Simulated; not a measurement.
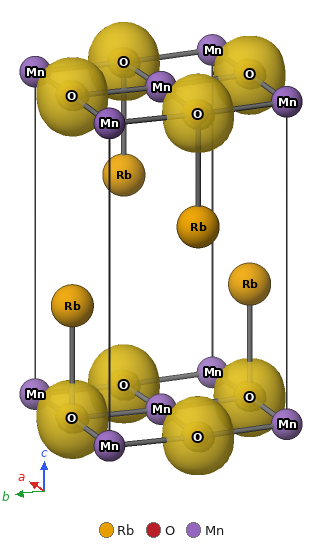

The picture shows: RbMnO. Isosurface of the ELF at 0.7 (yellow), seen at an oblique angle. Core shells and regions of very low density are left out. Sticks mark near contacts.

Space group P4/nmm; built by placing these elements on a known structure type; Hubbard U of 1.55 eV on Mn d only.

These are results of DFT, PAW plane waves, PBE+U, spin-orbit, not measurements.

### Where are the electrons localised?

The ELF exceeds this value in two regions wrapped around O (the valence shell of each), counted in one cell of 6 atoms. Regions shared between cells count once.

Values along some short contacts:
Mn–O (2.19 Å): the ELF peaks at about 0.80 in the valence shell of O, 0.6 Å from its nucleus, and is about 0.10 at the midpoint: no shared electron pair shows on this line. Rb–O (2.68 Å): the ELF is about 0.05 at the midpoint (no shared electron pair shows on this line).

The run behind this (6 atoms in its input) needed 12 min (wall time) on 2 threads of Arm Neoverse V1, with a peak memory of 1.3 GiB. The host was shared, so the time is rough. The program was a development build.
